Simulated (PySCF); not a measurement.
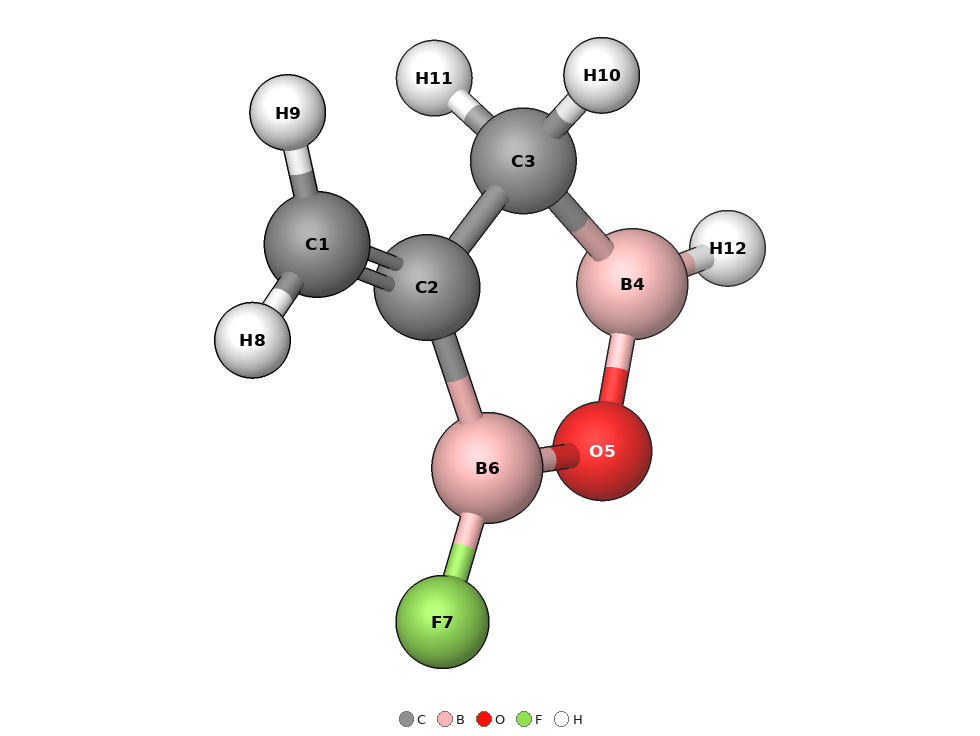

Computed geometry: GFN2-xTB optimisation. No frequency run is at hand to confirm it as a minimum. Level of theory: B3LYP/pcJ-1 indirect spin-spin coupling, non-relativistic, gas phase (PySCF 2.14.0). Isotopes: 11B, 13C, 19F, 1H, 17O.

Give the spin–spin coupling constants of these pairs, with the number of bonds between them: O5/B6, C2/B4, B4/H11, O5/F7, C1/B4, B4/F7.

```
   pair  bonds apart  J (Hz)
 O5, B6            1    −9.7
 C2, B4            2    −1.7
B4, H11            2    −2.6
 O5, F7            2   −13.1
 C1, B4            3     6.0
 B4, F7            3    12.2
```

Density functionals are unreliable for couplings to fluorine, so those rows may be far off.

The geometry is semi-empirical. Around B such bond lengths and angles can be off by a tenth of an ångström or more and by several degrees, and values that hang on the shape move with them.

The B3LYP/pcJ-1 indirect spin-spin coupling run behind this (12 atoms in its input) took 53 s (wall time) on one thread of Intel Xeon at 2.7 GHz, with a peak memory of 0.93 GiB. The host was shared with other jobs.
